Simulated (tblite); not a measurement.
Run report: CH$_{3}$FOSi, geometry relaxation

System: CH$_{3}$FOSi, SMILES CO[Si]F.
Method: GFN2-xTB geometry optimisation, gas phase (tblite 0.8.0).

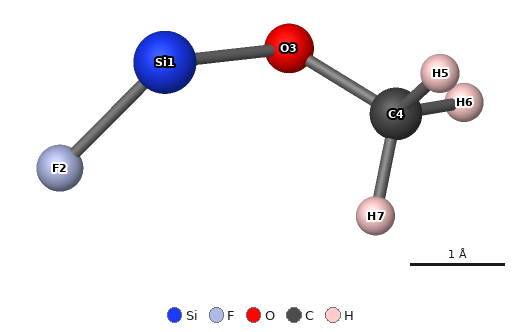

The starting structure (ball-and-stick view, seen at a tilt; atoms are numbered from 1 in the order of the input).

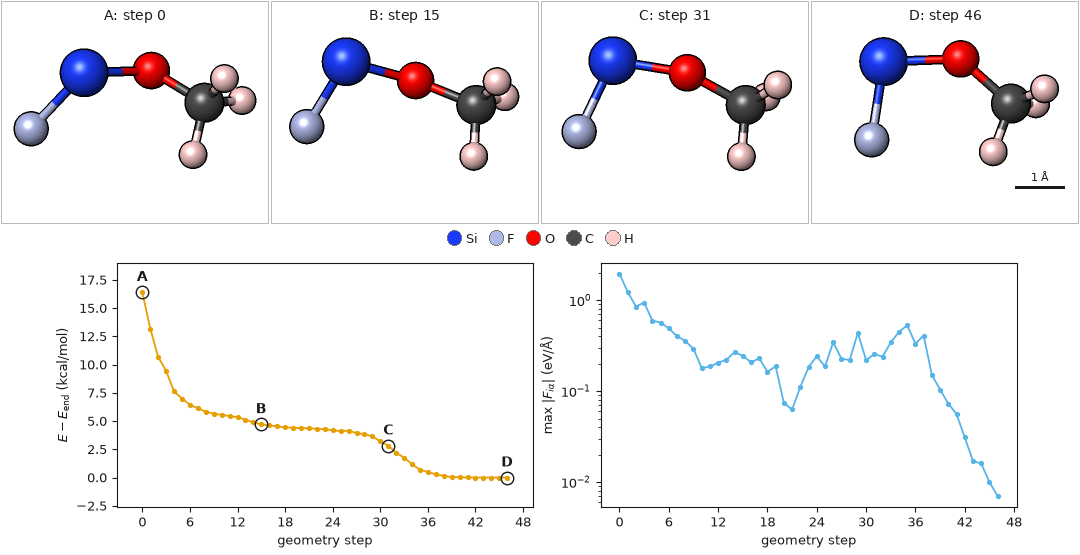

Frames of the relaxation (ball-and-stick view, seen at a tilt) above the curves, on which the letters mark them (steps are counted from 0).

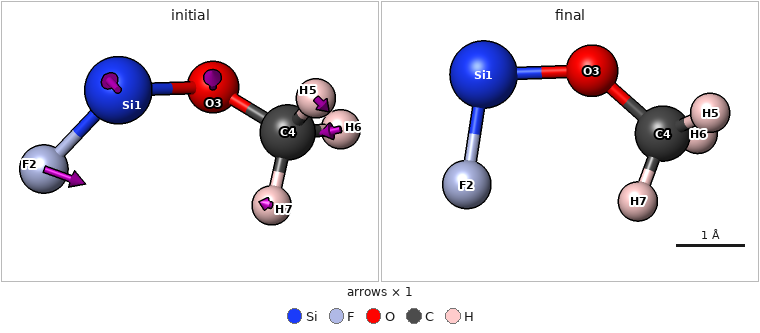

Before (left) and after (right) the relaxation, at one scale (ball-and-stick view, seen at a tilt). The pink arrows give the displacements, at true length. The largest move after the best rigid fit is that of F2, 0.68 Å. Largest moves by element: F 0.68 Å, Si 0.60 Å, O 0.59 Å, H 0.37 Å, C 0.08 Å. Distances before and after: Si1–O3 1.731 → 1.605 Å, Si1–F2 1.682 → 1.647 Å, C4–H6 1.127 → 1.092 Å, C4–H7 1.115 → 1.092 Å. Among the angles that change: Si1–O3–C4 112.8° → 136.4°, F2–Si1–O3 111.8° → 100.6°, H5–C4–H7 115.1° → 109.5°. The energy falls by 16.4 kcal/mol in 46 geometry steps. The largest force component goes from 2 to 0.007 eV/Å. (Atoms are counted from 1 in the order of the input.)

The input that produced these results follows, with the program's output.

## Input
```
{"job": {"kind": "relax", "xc": "GFN2-xTB", "basis": "xTB"}, "charge": 0, "multiplicity": 1}
Si     1.547932    -0.840918    -0.202143
F      2.669812     0.332954    -0.640788
O     -0.052230    -0.420856    -0.711081
C     -0.836995     0.105398     0.333550
H     -1.095559    -0.632296     1.101760
H     -1.798138     0.404662    -0.173813
H     -0.382719     1.048602     0.716737
```

The first line tells a small driver script what to run in tblite; the rest is the geometry in Å.

Command:
```bash
OMP_NUM_THREADS=1 python <driver script> task.json out
```

## What the program printed
```
step      E/eV     max force
  0    -387.25604    2.296
  1    -387.39626    1.592
  2    -387.50486    1.064
  3    -387.55844    1.165
  4    -387.63691    0.670
  5    -387.66444    0.618
  6    -387.68868    0.527
  7    -387.70168    0.425
  8    -387.71485    0.375
  9    -387.72236    0.298
 10    -387.72754    0.186
 11    -387.73111    0.194
 12    -387.73644    0.258
 13    -387.74550    0.342
 14    -387.75622    0.323
 15    -387.76314    0.253
 16    -387.76784    0.235
 17    -387.77175    0.249
 18    -387.77488    0.196
 19    -387.77665    0.192
 20    -387.77792    0.089
 21    -387.77869    0.075
 22    -387.78046    0.118
 23    -387.78257    0.187
 24    -387.78577    0.277
 25    -387.79006    0.228
 26    -387.78753    0.487
 27    -387.79720    0.288
 28    -387.80118    0.273
 29    -387.80942    0.570
 30    -387.82907    0.247
 31    -387.84482    0.326
 32    -387.87262    0.329
 33    -387.89158    0.363
 34    -387.91685    0.457
 35    -387.93796    0.605
 36    -387.94626    0.406
 37    -387.95542    0.433
 38    -387.96119    0.211
 39    -387.96578    0.143
 40    -387.96695    0.096
 41    -387.96742    0.068
 42    -387.96767    0.036
 43    -387.96776    0.020
 44    -387.96778    0.019
 45    -387.96780    0.013
 46    -387.96781    0.007
```

## Trajectory as extended XYZ (Å, eV, eV/Å), 29 of the 47 frames kept, from step=0 to step=46
```
7
Properties=species:S:1:pos:R:3:forces:R:3 step=0 energy=-387.25604
Si    1.5479   -0.8409   -0.2021   -0.4470   0.0250  -0.5480
F     2.6698    0.3330   -0.6408   -1.1460  -0.3370  -0.0070
O    -0.0522   -0.4209   -0.7111    1.9680   0.0540   1.1810
C    -0.8370    0.1054    0.3335   -1.1520   1.0040  -1.2860
H    -1.0956   -0.6323    1.1018    0.4410   0.2520  -0.0430
H    -1.7981    0.4047   -0.1738    0.6480  -0.2100   0.5200
H    -0.3827    1.0486    0.7167   -0.3140  -0.7890   0.1830
7
Properties=species:S:1:pos:R:3:forces:R:3 step=2 energy=-387.50486
Si    1.5340   -0.8481   -0.2230    0.6280  -0.8550   0.0800
F     2.6173    0.3213   -0.6427   -0.6570   0.1550  -0.1410
O     0.0246   -0.4113   -0.6588   -0.1090   0.5820   0.3960
C    -0.8642    0.1302    0.2954    0.7290  -0.4000   0.2960
H    -1.0751   -0.6134    1.0918    0.2030   0.3460  -0.3120
H    -1.7865    0.4007   -0.1642   -0.5780   0.1390  -0.5480
H    -0.3980    1.0183    0.7257   -0.2150   0.0320   0.2290
7
Properties=species:S:1:pos:R:3:forces:R:3 step=3 energy=-387.55844
Si    1.5408   -0.8642   -0.2273    0.6660  -0.9460   0.1310
F     2.5923    0.3207   -0.6455   -0.4700   0.2570  -0.1560
O     0.0435   -0.3992   -0.6383   -0.2110   0.4560   0.0510
C    -0.8602    0.1310    0.2893    0.3770  -0.2400   0.3180
H    -1.0663   -0.6030    1.0843    0.0810   0.1270  -0.1460
H    -1.7924    0.4017   -0.1702   -0.2960   0.0480  -0.4780
H    -0.4056    1.0106    0.7319   -0.1480   0.2980   0.2800
7
Properties=species:S:1:pos:R:3:forces:R:3 step=5 energy=-387.66444
Si    1.5790   -0.9458   -0.2369    0.0060  -0.2290  -0.1210
F     2.5080    0.3310   -0.6598   -0.0880   0.0760  -0.0590
O     0.0990   -0.3571   -0.5907    0.1310  -0.0940  -0.2400
C    -0.8533    0.1382    0.2825   -0.0880   0.2310   0.1540
H    -1.0445   -0.5810    1.0676   -0.2460  -0.3890   0.2580
H    -1.8036    0.4010   -0.2016    0.4280  -0.1620  -0.1910
H    -0.4325    1.0113    0.7631   -0.1440   0.5680   0.1980
7
Properties=species:S:1:pos:R:3:forces:R:3 step=7 energy=-387.70168
Si    1.5917   -0.9833   -0.2484   -0.1500   0.2290  -0.2470
F     2.4753    0.3371   -0.6677    0.0190  -0.1340   0.0140
O     0.1204   -0.3471   -0.5849   -0.0990  -0.0340   0.2640
C    -0.8475    0.1486    0.2939    0.1280  -0.0360   0.0850
H    -1.0517   -0.5932    1.0737   -0.1130  -0.0030  -0.0350
H    -1.7844    0.3920   -0.2260    0.4020  -0.1240  -0.0630
H    -0.4516    1.0434    0.7836   -0.1860   0.1010  -0.0180
7
Properties=species:S:1:pos:R:3:forces:R:3 step=8 energy=-387.71485
Si    1.5906   -0.9876   -0.2594   -0.1010   0.1570  -0.2120
F     2.4689    0.3357   -0.6698    0.0780  -0.0810   0.0000
O     0.1212   -0.3471   -0.5798   -0.1080   0.0230   0.3580
C    -0.8417    0.1513    0.3033    0.1180  -0.0920   0.0700
H    -1.0602   -0.6006    1.0767   -0.0200   0.1690  -0.0990
H    -1.7636    0.3845   -0.2366    0.1860  -0.0550  -0.0620
H    -0.4632    1.0613    0.7897   -0.1530  -0.1210  -0.0560
7
Properties=species:S:1:pos:R:3:forces:R:3 step=10 energy=-387.72754
Si    1.5880   -0.9932   -0.2821    0.0580  -0.0450  -0.1270
F     2.4607    0.3327   -0.6737    0.1800   0.0350  -0.0350
O     0.1252   -0.3438   -0.5548    0.0180   0.0000   0.1520
C    -0.8345    0.1530    0.3145   -0.0770  -0.0170   0.0280
H    -1.0684   -0.5990    1.0763   -0.0290   0.1160   0.0570
H    -1.7350    0.3743   -0.2528   -0.1100   0.0250  -0.0870
H    -0.4840    1.0735    0.7969   -0.0400  -0.1140   0.0120
7
Properties=species:S:1:pos:R:3:forces:R:3 step=12 energy=-387.73644
Si    1.5926   -1.0029   -0.3104    0.1740  -0.0590  -0.1000
F     2.4649    0.3324   -0.6796    0.1700   0.0130  -0.0270
O     0.1350   -0.3400   -0.5210    0.1270  -0.0670  -0.0680
C    -0.8376    0.1543    0.3213   -0.1940   0.0610  -0.0590
H    -1.0759   -0.5876    1.0807   -0.1420  -0.0670   0.2050
H    -1.7237    0.3688   -0.2715   -0.1580   0.0230  -0.0350
H    -0.5033    1.0726    0.8047    0.0230   0.0960   0.0850
7
Properties=species:S:1:pos:R:3:forces:R:3 step=13 energy=-387.74550
Si    1.6025   -1.0133   -0.3457    0.1880   0.0030  -0.0930
F     2.4777    0.3320   -0.6869    0.1190  -0.0390  -0.0100
O     0.1472   -0.3384   -0.4849    0.2030  -0.1160  -0.1480
C    -0.8455    0.1562    0.3285   -0.1900   0.0850  -0.1100
H    -1.0895   -0.5765    1.0918   -0.2220  -0.1510   0.2110
H    -1.7160    0.3634   -0.2937   -0.1330   0.0020   0.0600
H    -0.5242    1.0742    0.8151    0.0350   0.2160   0.0890
7
Properties=species:S:1:pos:R:3:forces:R:3 step=15 energy=-387.76314
Si    1.6294   -1.0261   -0.4391    0.0790   0.0930  -0.0620
F     2.5271    0.3269   -0.7038   -0.0180  -0.0750   0.0220
O     0.1780   -0.3455   -0.4028    0.1260  -0.1010  -0.0150
C    -0.8691    0.1603    0.3452    0.0800   0.0230  -0.0670
H    -1.1383   -0.5547    1.1268   -0.2250  -0.0780  -0.0780
H    -1.7010    0.3495   -0.3411   -0.0340  -0.0480   0.2460
H    -0.5738    1.0871    0.8390   -0.0070   0.1850  -0.0460
7
Properties=species:S:1:pos:R:3:forces:R:3 step=16 energy=-387.76784
Si    1.6355   -1.0223   -0.4609    0.0780  -0.0020  -0.0530
F     2.5441    0.3239   -0.7063   -0.0330  -0.0090   0.0240
O     0.1837   -0.3520   -0.3878    0.0050  -0.0380   0.0700
C    -0.8728    0.1608    0.3485    0.1440   0.0010   0.0350
H    -1.1561   -0.5525    1.1338   -0.1360   0.0190  -0.1900
H    -1.6989    0.3456   -0.3443   -0.0380  -0.0410   0.2080
H    -0.5833    1.0941    0.8413   -0.0180   0.0710  -0.0940
7
Properties=species:S:1:pos:R:3:forces:R:3 step=18 energy=-387.77488
Si    1.6480   -1.0185   -0.4958   -0.0120  -0.1110  -0.0380
F     2.5660    0.3201   -0.7087   -0.0140   0.1060   0.0260
O     0.1953   -0.3644   -0.3618   -0.1120   0.0180   0.1590
C    -0.8721    0.1628    0.3551    0.1060  -0.0290   0.0770
H    -1.1892   -0.5482    1.1331    0.0410   0.0860  -0.1640
H    -1.6979    0.3376   -0.3371   -0.0270   0.0020   0.0310
H    -0.5979    1.1081    0.8395    0.0180  -0.0720  -0.0920
7
Properties=species:S:1:pos:R:3:forces:R:3 step=20 energy=-387.77792
Si    1.6520   -1.0240   -0.5142   -0.0660   0.0110  -0.0310
F     2.5680    0.3225   -0.7092   -0.0350   0.0440   0.0340
O     0.2038   -0.3684   -0.3400   -0.0100  -0.0480   0.0740
C    -0.8690    0.1644    0.3587   -0.0050  -0.0040  -0.0220
H    -1.2009   -0.5424    1.1256    0.0380  -0.0140   0.0280
H    -1.6967    0.3334   -0.3337    0.0170   0.0210  -0.0560
H    -0.6052    1.1120    0.8370    0.0610  -0.0090  -0.0270
7
Properties=species:S:1:pos:R:3:forces:R:3 step=21 energy=-387.77869
Si    1.6509   -1.0256   -0.5197   -0.0350   0.0440  -0.0350
F     2.5672    0.3238   -0.7091   -0.0480   0.0130   0.0380
O     0.2061   -0.3693   -0.3323    0.0030  -0.0630   0.0410
C    -0.8692    0.1647    0.3593   -0.0170   0.0020  -0.0330
H    -1.2016   -0.5408    1.1257    0.0100  -0.0330   0.0530
H    -1.6945    0.3328   -0.3367    0.0250   0.0170  -0.0460
H    -0.6068    1.1120    0.8371    0.0620   0.0210  -0.0170
7
Properties=species:S:1:pos:R:3:forces:R:3 step=23 energy=-387.78257
Si    1.6475   -1.0275   -0.5836    0.0040   0.1840  -0.0230
F     2.5760    0.3288   -0.7086   -0.1100  -0.0820   0.0490
O     0.2255   -0.3876   -0.2618    0.0890  -0.1430  -0.0810
C    -0.8735    0.1671    0.3693   -0.0300  -0.0020  -0.0300
H    -1.2260   -0.5287    1.1344   -0.0720  -0.0050   0.0740
H    -1.6719    0.3239   -0.3633    0.0610  -0.0080   0.0100
H    -0.6254    1.1216    0.8378    0.0590   0.0560   0.0020
7
Properties=species:S:1:pos:R:3:forces:R:3 step=25 energy=-387.79006
Si    1.6286   -1.0054   -0.6783    0.1490   0.0790  -0.0450
F     2.5823    0.3375   -0.6951   -0.1230  -0.0230   0.0460
O     0.2438   -0.4381   -0.1620    0.0050  -0.1270  -0.1390
C    -0.8759    0.1672    0.3835    0.0270  -0.0230   0.0490
H    -1.2643   -0.5141    1.1488   -0.1290   0.1870   0.0190
H    -1.6291    0.3123   -0.3982    0.0400  -0.0440   0.0420
H    -0.6333    1.1382    0.8255    0.0310  -0.0490   0.0280
7
Properties=species:S:1:pos:R:3:forces:R:3 step=26 energy=-387.78753
Si    1.6176   -0.9823   -0.7652   -0.3090   0.2910   0.2390
F     2.5906    0.3448   -0.6815   -0.1840  -0.0480   0.0320
O     0.2604   -0.4887   -0.0763    0.2900  -0.1570  -0.3460
C    -0.8761    0.1666    0.3971    0.1560  -0.1590  -0.0160
H    -1.3071   -0.4961    1.1587   -0.0970   0.3130  -0.0080
H    -1.5943    0.3004   -0.4208    0.0890  -0.0780   0.0450
H    -0.6390    1.1528    0.8122    0.0550  -0.1620   0.0540
7
Properties=species:S:1:pos:R:3:forces:R:3 step=28 energy=-387.80118
Si    1.6164   -0.9735   -0.7375    0.1420  -0.2100  -0.0990
F     2.5778    0.3474   -0.6737   -0.0240   0.2110   0.0620
O     0.2462   -0.4935   -0.1131   -0.1770  -0.0430  -0.0600
C    -0.8701    0.1627    0.3926    0.0750  -0.0220   0.0030
H    -1.2985   -0.4940    1.1563   -0.0740   0.2200   0.0690
H    -1.6008    0.3043   -0.4078   -0.0010  -0.0360  -0.0460
H    -0.6188    1.1441    0.8075    0.0590  -0.1200   0.0710
7
Properties=species:S:1:pos:R:3:forces:R:3 step=30 energy=-387.82907
Si    1.5979   -0.9414   -0.7967    0.1050  -0.2140  -0.0630
F     2.5431    0.3828   -0.6321   -0.0600   0.2180   0.0740
O     0.2307   -0.5735   -0.0844   -0.0650  -0.1010  -0.0210
C    -0.8553    0.1497    0.3968   -0.0940   0.0620  -0.2190
H    -1.3290   -0.4430    1.1812   -0.0670   0.0400   0.0260
H    -1.5614    0.2963   -0.4335    0.0410  -0.0170   0.1840
H    -0.5741    1.1267    0.7930    0.1410   0.0120   0.0190
7
Properties=species:S:1:pos:R:3:forces:R:3 step=31 energy=-387.84482
Si    1.5917   -0.9280   -0.8121    0.1770  -0.2570  -0.0960
F     2.5134    0.4066   -0.6057   -0.0690   0.2280   0.0800
O     0.2166   -0.6162   -0.0891   -0.1010  -0.1090   0.0480
C    -0.8439    0.1419    0.3934   -0.1800   0.1060  -0.1910
H    -1.3397   -0.4137    1.1905   -0.0240  -0.0700   0.0090
H    -1.5476    0.2945   -0.4368    0.0140   0.0310   0.1800
H    -0.5383    1.1124    0.7839    0.1820   0.0700  -0.0310
7
Properties=species:S:1:pos:R:3:forces:R:3 step=33 energy=-387.89158
Si    1.5732   -0.9004   -0.8451    0.3210  -0.0860  -0.0260
F     2.3574    0.5065   -0.5000   -0.1960   0.0080   0.0200
O     0.1655   -0.7671   -0.1151   -0.2200   0.0460   0.1880
C    -0.7995    0.1181    0.3727   -0.1120   0.1310   0.1300
H    -1.3541   -0.3161    1.2056    0.1140  -0.3440   0.0200
H    -1.5066    0.2975   -0.4355   -0.0880   0.2330  -0.0760
H    -0.3838    1.0590    0.7416    0.1800   0.0120  -0.2560
7
Properties=species:S:1:pos:R:3:forces:R:3 step=34 energy=-387.91685
Si    1.5671   -0.9026   -0.8294    0.4500   0.0770  -0.0100
F     2.2323    0.5644   -0.4408   -0.2010  -0.1570  -0.0460
O     0.1318   -0.8317   -0.1440   -0.2880   0.0750   0.2160
C    -0.7733    0.1116    0.3567    0.0470   0.1500   0.1720
H    -1.3296   -0.2833    1.2014    0.0430  -0.4020   0.1810
H    -1.4926    0.3123   -0.4306   -0.0870   0.3330  -0.1710
H    -0.2836    1.0268    0.7110    0.0360  -0.0770  -0.3420
7
Properties=species:S:1:pos:R:3:forces:R:3 step=36 energy=-387.94626
Si    1.5722   -0.9038   -0.7678    0.2370  -0.0280  -0.0280
F     2.0624    0.6238   -0.3737   -0.0460  -0.0850  -0.0350
O     0.0741   -0.8918   -0.1993   -0.0070   0.0870   0.0310
C    -0.7445    0.1134    0.3341    0.0910  -0.0430   0.1170
H    -1.2694   -0.2847    1.1963   -0.0290  -0.1410   0.2520
H    -1.4929    0.3583   -0.4171    0.0370   0.3340  -0.0760
H    -0.1497    0.9825    0.6518   -0.2840  -0.1240  -0.2620
7
Properties=species:S:1:pos:R:3:forces:R:3 step=38 energy=-387.96119
Si    1.5861   -0.9142   -0.7596    0.1000  -0.1410  -0.0370
F     2.1026    0.6016   -0.4004    0.0430   0.1280   0.0160
O     0.0877   -0.8580   -0.1978   -0.0160  -0.1050  -0.0470
C    -0.7580    0.1167    0.3410   -0.1470  -0.1510   0.0100
H    -1.2689   -0.3134    1.2056    0.0050   0.0150   0.0110
H    -1.5043    0.3710   -0.4195    0.0890   0.1470   0.1210
H    -0.1931    0.9939    0.6550   -0.0740   0.1060  -0.0750
7
Properties=species:S:1:pos:R:3:forces:R:3 step=39 energy=-387.96578
Si    1.5963   -0.9224   -0.7493   -0.0320   0.0220   0.0420
F     2.0946    0.6080   -0.3982    0.0230   0.0020  -0.0110
O     0.0845   -0.8601   -0.2117    0.0260  -0.0840  -0.0380
C    -0.7594    0.1118    0.3410   -0.0240  -0.0060  -0.0800
H    -1.2653   -0.3176    1.2075    0.0200  -0.0010   0.0140
H    -1.5084    0.3848   -0.4108    0.0800   0.0560   0.1040
H    -0.1902    0.9931    0.6458   -0.0940   0.0110  -0.0320
7
Properties=species:S:1:pos:R:3:forces:R:3 step=41 energy=-387.96742
Si    1.6025   -0.9262   -0.7376   -0.0560   0.0240   0.0290
F     2.1041    0.6068   -0.4020    0.0010  -0.0120   0.0010
O     0.0818   -0.8569   -0.2247    0.0250  -0.0320  -0.0110
C    -0.7622    0.1098    0.3396    0.0260   0.0010  -0.0310
H    -1.2621   -0.3255    1.2079    0.0440   0.0130  -0.0110
H    -1.5142    0.3946   -0.3998    0.0000   0.0100   0.0050
H    -0.1979    0.9948    0.6409   -0.0400  -0.0040   0.0180
7
Properties=species:S:1:pos:R:3:forces:R:3 step=43 energy=-387.96776
Si    1.6017   -0.9269   -0.7312    0.0110   0.0010  -0.0080
F     2.1025    0.6074   -0.4015   -0.0050  -0.0080   0.0070
O     0.0789   -0.8576   -0.2303   -0.0080  -0.0050   0.0030
C    -0.7615    0.1098    0.3371    0.0120  -0.0070   0.0050
H    -1.2558   -0.3271    1.2073    0.0160   0.0090  -0.0050
H    -1.5156    0.3980   -0.3977   -0.0170   0.0030  -0.0110
H    -0.1982    0.9940    0.6405   -0.0090   0.0080   0.0080
7
Properties=species:S:1:pos:R:3:forces:R:3 step=44 energy=-387.96778
Si    1.6015   -0.9270   -0.7311    0.0160  -0.0010  -0.0100
F     2.1011    0.6076   -0.4010   -0.0030  -0.0060   0.0070
O     0.0787   -0.8583   -0.2303   -0.0100  -0.0020   0.0030
C    -0.7610    0.1097    0.3367    0.0040  -0.0020   0.0010
H    -1.2547   -0.3265    1.2071    0.0060   0.0030   0.0010
H    -1.5156    0.3981   -0.3981   -0.0080   0.0000  -0.0030
H    -0.1980    0.9939    0.6409   -0.0050   0.0080   0.0010
7
Properties=species:S:1:pos:R:3:forces:R:3 step=46 energy=-387.96781
Si    1.6017   -0.9269   -0.7322    0.0020  -0.0020  -0.0050
F     2.1003    0.6073   -0.4004    0.0010  -0.0010   0.0070
O     0.0791   -0.8590   -0.2295   -0.0020   0.0020  -0.0020
C    -0.7606    0.1096    0.3365   -0.0030   0.0040  -0.0020
H    -1.2543   -0.3259    1.2072    0.0020  -0.0010   0.0040
H    -1.5154    0.3979   -0.3986    0.0000  -0.0050   0.0030
H    -0.1986    0.9944    0.6412    0.0000   0.0030  -0.0050
```

## Results in brief

| quantity | value |
| --- | --- |
| outcome | converged |
| total energy | −387.9678 eV |
| hardware | 1 CPU thread, shared host |
| wall time | 0.9 s |
| peak memory | 0.18 GiB |

Hardware: one thread of Arm Neoverse N1. The machine was shared with other jobs.
